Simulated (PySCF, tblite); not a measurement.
# C3H8S: protonation, NMR shifts

Wanted: protonation, NMR shifts for C3H8S (`CCCS`).

Programs: tblite 0.8.0 and PySCF 2.14.0, with routines of our own; each step states its level. All values are computed. Atoms count from 0.

### 1 The system as given

12 atoms, charge 0, multiplicity 1; geometry from: start built from the parent or by distance geometry.

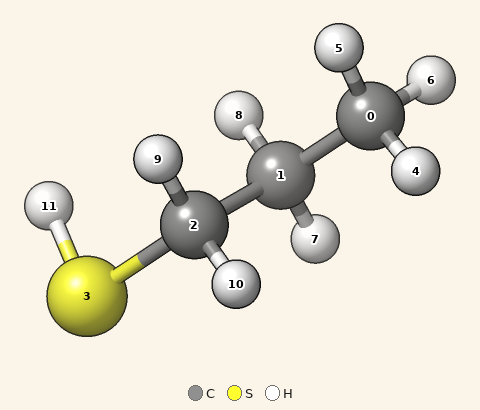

The starting geometry (carbon grey, sulfur yellow, hydrogen white).

### 2 Relaxing the molecule with GFN2-xTB

The job: settings as JSON, then the geometry in Å.

```
{"job": {"kind": "relax", "xc": "GFN2-xTB", "basis": "xTB"}, "charge": 0, "multiplicity": 1}
C     -1.535800    -0.182100    -0.022200
C     -0.087500    -0.531100     0.043700
C      0.820800     0.637400    -0.313900
S      2.557700     0.211400    -0.239600
H     -1.828200     0.120500    -1.022300
H     -1.802700     0.647200     0.652900
H     -2.170100    -1.029400     0.250100
H      0.126000    -1.380400    -0.594900
H      0.156200    -0.874000     1.088000
H      0.614600     1.489800     0.357600
H      0.580300     0.965600    -1.346800
H      2.571100    -0.076300     1.095200
```

On the command line:

```console
$ OMP_NUM_THREADS=1 python redox_run.py task.json out
```

The driver reads the jobs from task.json and runs them one after another.

Log:

```text
step      E/eV     max force
  0    -373.88689    1.611
  1    -373.95500    0.426
  2    -373.96213    0.204
  3    -373.96584    0.168
  4    -373.96749    0.166
  5    -373.96873    0.080
  6    -373.96922    0.055
  7    -373.96956    0.047
  8    -373.96981    0.061
  9    -373.96999    0.045
 10    -373.97010    0.031
 11    -373.97018    0.033
 12    -373.97027    0.031
 13    -373.97036    0.034
 14    -373.97043    0.025
 15    -373.97047    0.015
 16    -373.97050    0.013
 17    -373.97052    0.015
 18    -373.97054    0.012
 19    -373.97055    0.009
```

Along the way:

| step | energy from step 0 (eV) | largest force (eV/Å) |
| --- | --- | --- |
| 0 | 0.0000 | 1.6113 |
| 1 | -0.0681 | 0.4259 |
| 2 | -0.0752 | 0.2036 |
| 3 | -0.0790 | 0.1680 |
| 4 | -0.0806 | 0.1660 |
| 5 | -0.0818 | 0.0804 |
| 6 | -0.0823 | 0.0554 |
| 7 | -0.0827 | 0.0474 |
| 8 | -0.0829 | 0.0609 |
| 9 | -0.0831 | 0.0449 |
| 10 | -0.0832 | 0.0311 |
| 11 | -0.0833 | 0.0331 |
| 12 | -0.0834 | 0.0310 |
| 13 | -0.0835 | 0.0340 |
| 14 | -0.0835 | 0.0250 |
| 15 | -0.0836 | 0.0153 |
| 16 | -0.0836 | 0.0125 |
| 17 | -0.0836 | 0.0151 |
| 18 | -0.0837 | 0.0124 |
| 19 | -0.0837 | 0.0086 |

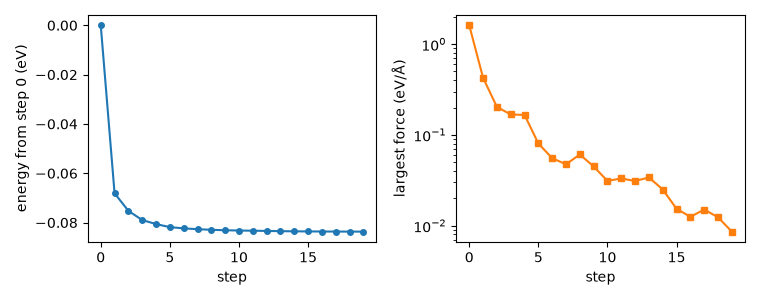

Energy and force, step by step.

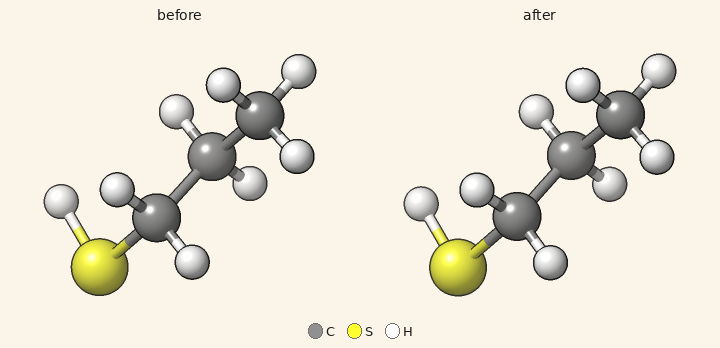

The geometry before (left) and after (right).

Distances of close pairs at the start and the end, largest changes first:

| bond | before (Å) | after (Å) | change (Å) |
| --- | --- | --- | --- |
| C2–S3 | 1.790 | 1.827 | +0.037 |
| S3–H11 | 1.366 | 1.332 | -0.034 |
| C0–C1 | 1.491 | 1.524 | +0.033 |
| C1–H8 | 1.126 | 1.093 | -0.033 |
| C2–H10 | 1.110 | 1.090 | -0.020 |
| C0–H5 | 1.102 | 1.088 | -0.014 |
| C2–H9 | 1.105 | 1.090 | -0.014 |
| C1–H7 | 1.084 | 1.092 | +0.008 |

The end geometry stands in the next job.

### 3 Vibrational analysis with GFN2-xTB

The job: settings as JSON, then the geometry in Å.

```
{"job": {"kind": "ir", "xc": "GFN2-xTB", "basis": "xTB"}, "charge": 0, "multiplicity": 1}
C     -1.565994    -0.179210    -0.021591
C     -0.088868    -0.543547     0.067422
C      0.790691     0.639213    -0.302858
S      2.569889     0.229989    -0.231623
H     -1.826649     0.122922    -1.033241
H     -1.798503     0.642732     0.652139
H     -2.181184    -1.032374     0.252633
H      0.129455    -1.375976    -0.604562
H      0.146420    -0.865966     1.085094
H      0.615569     1.491238     0.354691
H      0.618592     0.947274    -1.333920
H      2.592981    -0.077667     1.063761
```

Log:

```text
mode    cm-1     km/mol
  1      97.6      1.55
  2     203.6     28.72
  3     225.7      0.46
  4     233.8     14.12
  5     358.7      1.60
  6     721.4      1.07
  7     762.7      1.91
  8     812.9     14.61
  9     903.0      1.54
 10     944.5      6.75
 11    1070.7      3.87
 12    1085.6      0.56
 13    1121.2      5.20
 14    1217.3      1.18
 15    1239.0      9.94
 16    1268.6      1.65
 17    1339.1      0.75
 18    1415.0      1.54
 19    1452.4      0.22
 20    1492.7      0.13
 21    1500.1      4.57
 22    1503.3      2.37
 23    2432.9    135.66
 24    2964.9     21.06
 25    2976.0     12.30
 26    2990.4     29.23
 27    3005.1     14.33
 28    3033.5     46.15
 29    3039.1     38.05
 30    3044.5     25.44
ZPE 265.902  H(298)-E 284.226  G(298)-E 189.676 kJ/mol  S 317.12 J/(mol K)
```

The strongest bands and the atoms that carry them (share of the mass-weighted mode):

| cm⁻¹ | km/mol | atoms |
| --- | --- | --- |
| 204 | 28.7 | H11 67 %, H6 11 % |
| 813 | 14.6 | H11 35 %, H8 14 %, H7 14 % |
| 2433 | 135.7 | H11 97 % |
| 2965 | 21.1 | H8 73 % |
| 2990 | 29.2 | H7 76 % |
| 3034 | 46.1 | H5 80 % |
| 3039 | 38.0 | H4 72 %, H6 13 % |
| 3044 | 25.4 | H6 79 %, H4 12 % |

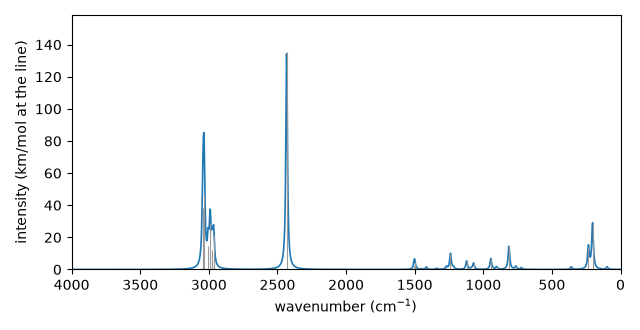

The infrared spectrum from these modes, unscaled. Lines are broadened to a width of 14 cm⁻¹ (Lorentzian).

### 4 Optimising the geometry at PBE0-D3(BJ)/def2-SVP

Settings changed since step 3:

```diff
@@ -1,2 +1,2 @@
-{"job": {"kind": "ir", "xc": "GFN2-xTB", "basis": "xTB"}, "charge": 0, "multiplicity": 1}
+{"job": {"xc": "PBE0", "basis": "def2-SVP", "d3": "d3bj", "grid": 1, "kind": "geom"}, "charge": 0, "multiplicity": 1}
 C     -1.565994    -0.179210    -0.021591
```

Log:

```text
step   0  E = -516.83471922  max force = 0.014045
step   1  E = -516.83611360  max force = 0.003159
step   2  E = -516.83615717  max force = 0.000270
step   3  E = -516.83615611  max force = 0.000182
optimisation converged
```

Wall time 11 s (1 thread of Arm Neoverse V1, shared host); peak memory 0.41 GiB.

Relaxation path:

| step | energy from step 0 (eV) | largest force component (eV/Å) |
| --- | --- | --- |
| 0 | 0.0000 | 0.7222 |
| 1 | -0.0379 | 0.1624 |
| 2 | -0.0391 | 0.0139 |
| 3 | -0.0391 | 0.0094 |

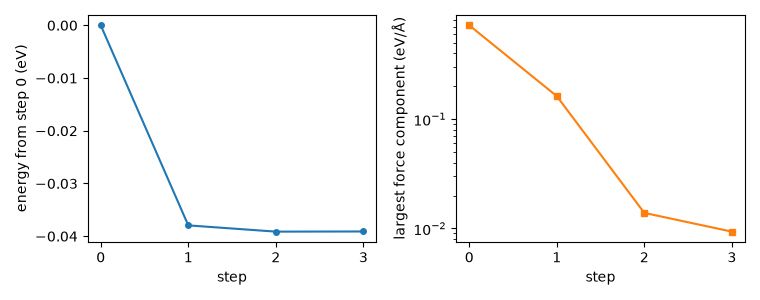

Energy and largest force along the relaxation.

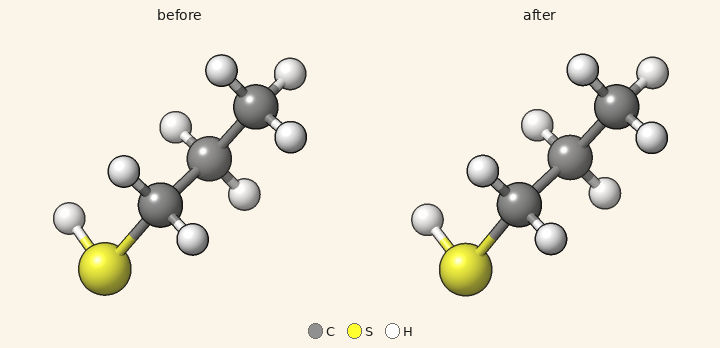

Before and after, at one scale.

Close pairs (by a distance rule), those that changed most:

| bond | before (Å) | after (Å) | change (Å) |
| --- | --- | --- | --- |
| S3–H11 | 1.332 | 1.351 | +0.019 |
| C0–H4 | 1.088 | 1.102 | +0.014 |
| C0–H5 | 1.088 | 1.102 | +0.014 |
| C0–H6 | 1.087 | 1.100 | +0.013 |
| C2–H10 | 1.090 | 1.102 | +0.012 |
| C2–H9 | 1.090 | 1.102 | +0.012 |
| C1–H8 | 1.093 | 1.104 | +0.011 |
| C1–H7 | 1.092 | 1.102 | +0.010 |

The final coordinates are the input of the step that follows.

| at the end point | value |
| --- | --- |
| point group (found at 0.08 Å tolerance) | C1 |
| rotational constants (GHz, main isotopes) | 24.084, 2.341, 2.249 |
| dipole moment (D) | 1.68 |

### 5 Harmonic vibrations (C₃H₈S): PBE0-D3(BJ)/def2-SVP

The job: settings as JSON, then the geometry in Å.

```
{"job": {"xc": "PBE0", "basis": "def2-SVP", "d3": "d3bj", "grid": 2, "kind": "hessian"}, "charge": 0, "multiplicity": 1}
C     -1.577634    -0.158074    -0.042190
C     -0.108964    -0.538704     0.070061
C      0.821549     0.612797    -0.274781
S      2.590177     0.190888    -0.239598
H     -1.834609     0.151961    -1.067795
H     -1.830114     0.678486     0.629021
H     -2.230245    -1.003701     0.221939
H      0.121406    -1.390452    -0.590697
H      0.111687    -0.883369     1.095331
H      0.637671     1.481767     0.377359
H      0.645133     0.954501    -1.307742
H      2.654109    -0.098920     1.078216
```

Log:

```text
coarse grid: 9848 points
cycle   1  E = -516.7587055489  dE =  9.962e-02  |g| = 2.784e-01  |ddm| = 3.226e+00
cycle   2  E = -516.7609491547  dE = -2.244e-03  |g| = 2.827e-01  |ddm| = 6.943e-01
cycle   3  E = -516.7827194752  dE = -2.177e-02  |g| = 3.011e-02  |ddm| = 3.072e-01
cycle   4  E = -516.7829266213  dE = -2.071e-04  |g| = 1.379e-02  |ddm| = 7.454e-02
cycle   5  E = -516.7829782915  dE = -5.167e-05  |g| = 3.545e-03  |ddm| = 2.323e-02
cycle   6  E = -516.7829812857  dE = -2.994e-06  |g| = 8.558e-04  |ddm| = 3.668e-03
final grid: 88352 points
cycle   7  E = -516.8361385166  dE = -1.642e-05  |g| = 7.362e-03  |ddm| = 2.417e-02
cycle   8  E = -516.8361303968  dE =  8.120e-06  |g| = 9.148e-03  |ddm| = 1.835e-02
cycle   9  E = -516.8361530626  dE = -2.267e-05  |g| = 5.548e-04  |ddm| = 1.086e-02
cycle  10  E = -516.8361531439  dE = -8.129e-08  |g| = 1.498e-04  |ddm| = 7.909e-04
cycle  11  E = -516.8361531495  dE = -5.583e-09  |g| = 2.587e-05  |ddm| = 1.502e-04
cycle  12  E = -516.8361531496  dE = -1.569e-10  |g| = 8.209e-06  |ddm| = 3.629e-05
cycle  13  E = -516.8361531497  dE = -2.092e-11  |g| = 1.193e-06  |ddm| = 1.369e-05
converged SCF energy = -516.8361531497

mode    cm-1
  1     118.7
  2     213.8
  3     236.8
  4     258.8
  5     370.8
  6     713.5
  7     749.9
  8     813.5
  9     919.5
 10     924.3
 11    1073.9
 12    1102.5
 13    1134.4
 14    1238.8
 15    1260.9
 16    1308.6
 17    1362.3
 18    1398.2
 19    1449.7
 20    1463.8
 21    1468.7
 22    1478.8
 23    2708.3
 24    3051.3
 25    3058.2
 26    3073.4
 27    3107.9
 28    3135.0
 29    3145.0
 30    3152.2
ZPE 272.099  H(298)-E 290.113  G(298)-E 196.285 kJ/mol  S 314.70 J/(mol K)
```

Run time: 2.6 min. Hardware: 1 thread of Arm Neoverse V1, shared host; peak memory 1.5 GiB.

Zero-point energy 272.10 kJ/mol (xTB gave 265.90).

### 6 Single point (C3H8S): M06-2X/def2-TZVP

Geometry: PBE0-D3(BJ)/def2-SVP.

Settings changed since step 5:

```diff
@@ -1,2 +1,2 @@
-{"job": {"xc": "PBE0", "basis": "def2-SVP", "d3": "d3bj", "grid": 2, "kind": "hessian"}, "charge": 0, "multiplicity": 1}
+{"job": {"kind": "sp", "xc": "M06-2X", "basis": "def2-TZVP", "grid": 3}, "charge": 0, "multiplicity": 1}
 C     -1.577634    -0.158074    -0.042190
```

Log:

```text
coarse grid: 41632 points
cycle   1  E = -517.2754724031  dE =  2.787e-01  |g| = 2.641e-01  |ddm| = 2.273e+00
cycle   2  E = -517.2897113958  dE = -1.424e-02  |g| = 1.710e-01  |ddm| = 4.305e-01
cycle   3  E = -517.2970442110  dE = -7.333e-03  |g| = 3.585e-02  |ddm| = 1.741e-01
cycle   4  E = -517.2973366349  dE = -2.924e-04  |g| = 1.019e-02  |ddm| = 3.465e-02
cycle   5  E = -517.2973632616  dE = -2.663e-05  |g| = 3.244e-03  |ddm| = 1.151e-02
cycle   6  E = -517.2973657471  dE = -2.486e-06  |g| = 6.770e-04  |ddm| = 3.492e-03
final grid: 139704 points
cycle   7  E = -517.2976336451  dE = -6.116e-06  |g| = 1.386e-03  |ddm| = 1.035e-02
cycle   8  E = -517.2976338100  dE = -1.649e-07  |g| = 8.535e-04  |ddm| = 1.750e-03
cycle   9  E = -517.2976339450  dE = -1.350e-07  |g| = 1.594e-04  |ddm| = 7.731e-04
cycle  10  E = -517.2976339511  dE = -6.057e-09  |g| = 5.351e-05  |ddm| = 1.440e-04
converged SCF energy = -517.2976339511
```

Wall time 17 s (1 thread of Arm Neoverse V1, shared host); peak memory 0.6 GiB.

Orbitals, density, ELF and potential are computed afterwards from the orbital file.

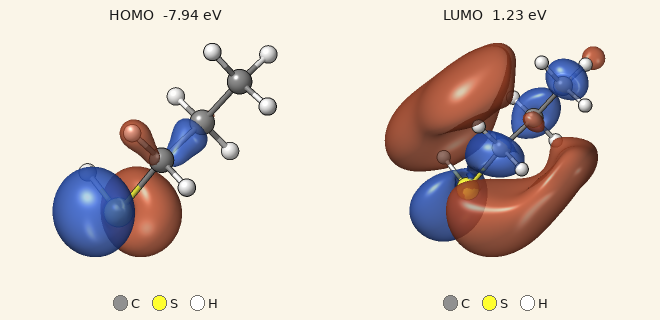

Frontier orbitals at M06-2X/def2-TZVP; each surface holds 70 % of the orbital's density, blue and red mark the sign.

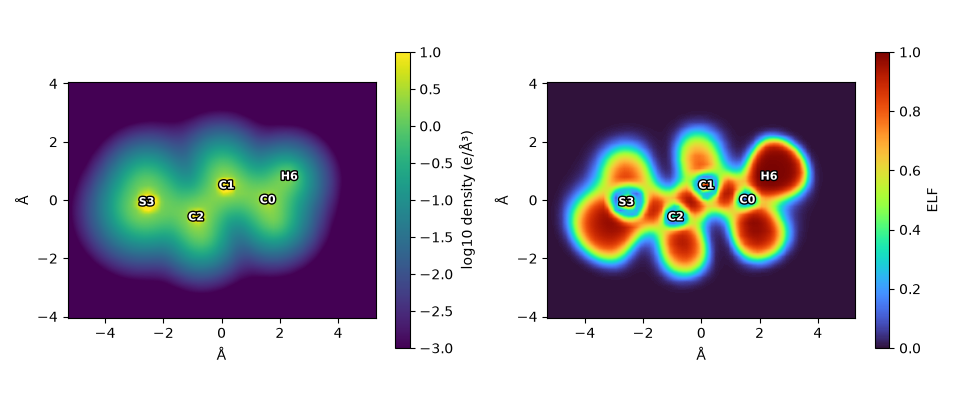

Density (left) and ELF (right) in a plane through or near 5 of the atoms.

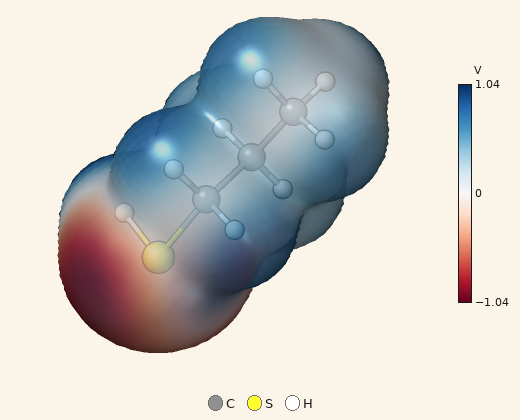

Electrostatic potential on the surface of density 0.002 e/bohr³; red is low, blue high. It runs from -1.03 V near S3 to 1.04 V near H11.

### 7 Relaxing the molecule with GFN2-xTB

This step treats C3H9S+, `CCC[SH2+]`.

The job: settings as JSON, then the geometry in Å.

```
{"job": {"kind": "relax", "xc": "GFN2-xTB", "basis": "xTB"}, "charge": 1, "multiplicity": 1}
C     -1.561400    -0.164200    -0.047500
C     -0.119700    -0.530000     0.047000
C      0.839000     0.605200    -0.271600
S      2.587700     0.205500    -0.260200
H     -1.837800     0.148100    -1.056500
H     -1.841100     0.676800     0.620200
H     -2.229800    -0.997900     0.210900
H      0.132900    -1.381400    -0.585700
H      0.120700    -0.890200     1.094100
H      0.628300     1.479100     0.382700
H      0.638200     0.950500    -1.314600
H      2.645700    -0.105600     1.078100
H      3.115600    -1.067600    -0.386900
```

Log:

```text
step      E/eV     max force
  0    -374.60078    2.375
  1    -374.82012    1.511
  2    -374.91796    1.005
  3    -374.99121    0.852
  4    -375.04321    0.877
  5    -375.09338    0.834
  6    -375.14088    0.767
  7    -375.16852    0.417
  8    -375.18053    0.398
  9    -375.19307    0.326
 10    -375.20230    0.265
 11    -375.21313    0.272
 12    -375.22198    0.252
 13    -375.22858    0.228
 14    -375.23312    0.198
 15    -375.23644    0.128
 16    -375.23920    0.107
 17    -375.24129    0.103
 18    -375.24252    0.085
 19    -375.24331    0.076
 20    -375.24400    0.065
 21    -375.24464    0.064
 22    -375.24514    0.067
 23    -375.24550    0.067
 24    -375.24586    0.062
 25    -375.24635    0.058
 26    -375.24695    0.068
 27    -375.24750    0.051
 28    -375.24788    0.052
 29    -375.24819    0.057
 30    -375.24851    0.048
 31    -375.24879    0.043
 32    -375.24899    0.033
 33    -375.24912    0.038
 34    -375.24927    0.044
 35    -375.24947    0.046
 36    -375.24969    0.041
 37    -375.24989    0.040
 38    -375.25006    0.032
 39    -375.25024    0.037
 40    -375.25046    0.046
 41    -375.25065    0.044
 42    -375.25076    0.026
 43    -375.25081    0.015
 44    -375.25084    0.020
 45    -375.25090    0.031
 46    -375.25098    0.038
 47    -375.25109    0.035
 48    -375.25120    0.027
 49    -375.25130    0.027
 50    -375.25140    0.030
 51    -375.25151    0.034
 52    -375.25164    0.034
 53    -375.25174    0.023
 54    -375.25182    0.024
 55    -375.25190    0.024
 56    -375.25199    0.032
 57    -375.25210    0.033
 58    -375.25217    0.022
 59    -375.25221    0.013
 60    -375.25223    0.010
 61    -375.25224    0.014
 62    -375.25226    0.014
 63    -375.25227    0.008
```

Step by step: (not every step is listed)

| step | energy from step 0 (eV) | largest force (eV/Å) |
| --- | --- | --- |
| 0 | 0.0000 | 2.3747 |
| 1 | -0.2193 | 1.5113 |
| 2 | -0.3172 | 1.0045 |
| 3 | -0.3904 | 0.8516 |
| 4 | -0.4424 | 0.8774 |
| 5 | -0.4926 | 0.8341 |
| 6 | -0.5401 | 0.7675 |
| 7 | -0.5677 | 0.4166 |
| 8 | -0.5797 | 0.3982 |
| 13 | -0.6278 | 0.2279 |
| 18 | -0.6417 | 0.0849 |
| 23 | -0.6447 | 0.0666 |
| 28 | -0.6471 | 0.0518 |
| 33 | -0.6483 | 0.0377 |
| 38 | -0.6493 | 0.0318 |
| 43 | -0.6500 | 0.0153 |
| 48 | -0.6504 | 0.0269 |
| 53 | -0.6510 | 0.0233 |
| 58 | -0.6514 | 0.0216 |
| 59 | -0.6514 | 0.0132 |
| 60 | -0.6515 | 0.0104 |
| 61 | -0.6515 | 0.0142 |
| 62 | -0.6515 | 0.0137 |
| 63 | -0.6515 | 0.0083 |

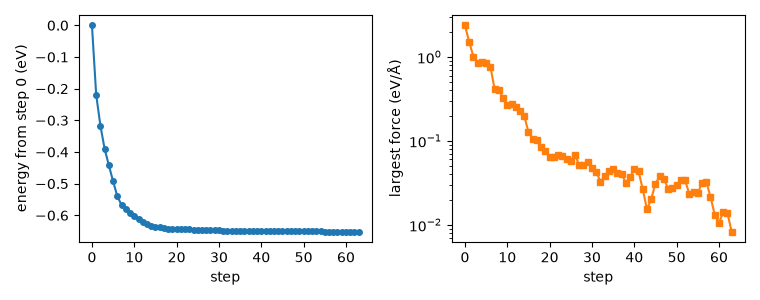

Energy and largest force along the relaxation.

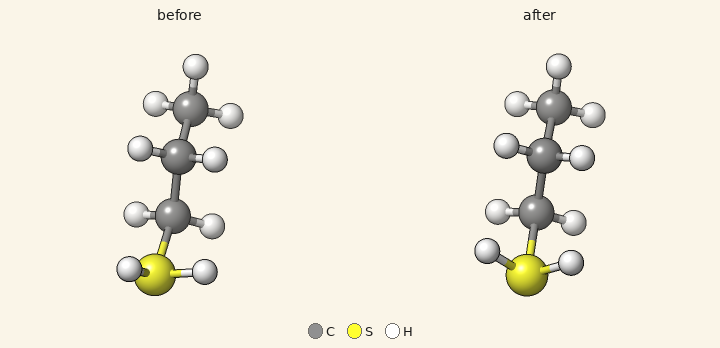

The geometry before (left) and after (right).

Close pairs (by a distance rule), those that changed most:

| bond | before (Å) | after (Å) | change (Å) |
| --- | --- | --- | --- |
| C2–S3 | 1.794 | 1.842 | +0.048 |
| C1–H8 | 1.133 | 1.092 | -0.041 |
| C0–C1 | 1.490 | 1.527 | +0.036 |
| S3–H12 | 1.384 | 1.354 | -0.030 |
| C2–H10 | 1.117 | 1.091 | -0.026 |
| C0–H5 | 1.110 | 1.086 | -0.023 |
| S3–H11 | 1.375 | 1.354 | -0.021 |
| C2–H9 | 1.112 | 1.091 | -0.021 |

The next job starts from the end point, and lists it.

### 8 Vibrational analysis with GFN2-xTB

The job: settings as JSON, then the geometry in Å.

```
{"job": {"kind": "ir", "xc": "GFN2-xTB", "basis": "xTB"}, "charge": 1, "multiplicity": 1}
C     -1.510553    -0.164566    -0.056182
C     -0.045274    -0.557712     0.114451
C      0.830478     0.614346    -0.288981
S      2.632544     0.298004    -0.080127
H     -1.722563     0.112601    -1.084972
H     -1.767083     0.670101     0.590060
H     -2.145690    -1.004951     0.207139
H      0.170057    -1.426843    -0.510432
H      0.134672    -0.827351     1.157372
H      0.618985     1.500014     0.311902
H      0.699075     0.873451    -1.340573
H      2.563855    -0.238481     1.161378
H      2.659670    -0.920365    -0.670841
```

Log:

```text
mode    cm-1     km/mol
  1     100.6      0.83
  2     177.2     37.02
  3     222.5      2.36
  4     234.6      4.23
  5     347.0      9.31
  6     659.6     16.06
  7     674.9      0.10
  8     781.4     13.22
  9     792.3     20.37
 10     893.0      0.02
 11     937.8     12.94
 12    1060.9      3.67
 13    1068.6      3.61
 14    1091.9      1.93
 15    1120.1     11.17
 16    1199.7      1.11
 17    1221.2      8.49
 18    1245.4      7.77
 19    1307.6      1.65
 20    1414.9      8.68
 21    1418.2     13.28
 22    1473.9      1.05
 23    1481.9     16.19
 24    1483.2      8.72
 25    2278.2     32.37
 26    2285.0     39.07
 27    2982.0     15.03
 28    2990.5     14.92
 29    3004.2      0.06
 30    3008.5      0.56
 31    3060.0      9.31
 32    3060.3     14.39
 33    3068.7      0.68
ZPE 287.976  H(298)-E 306.932  G(298)-E 211.164 kJ/mol  S 321.21 J/(mol K)
```

The strongest bands and the atoms that carry them (share of the mass-weighted mode):

| cm⁻¹ | km/mol | atoms |
| --- | --- | --- |
| 177 | 37.0 | H12 37 %, H11 37 % |
| 660 | 16.1 | C2 52 %, S3 25 % |
| 792 | 20.4 | H7 22 %, H8 22 %, H9 11 %, H10 11 % |
| 1482 | 16.2 | H6 49 %, H4 28 %, H5 18 % |
| 2278 | 32.4 | H12 50 %, H11 47 % |
| 2285 | 39.1 | H11 50 %, H12 47 % |
| 2982 | 15.0 | H8 56 %, H7 26 % |
| 2990 | 14.9 | H7 58 %, H8 31 % |

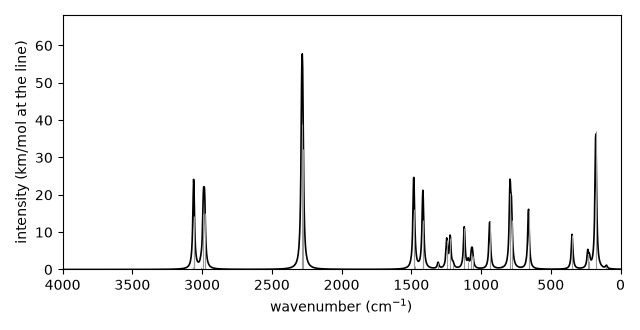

The infrared spectrum from these modes, unscaled. Lines are broadened to a width of 14 cm⁻¹ (Lorentzian).

[end of part 1 of 2]
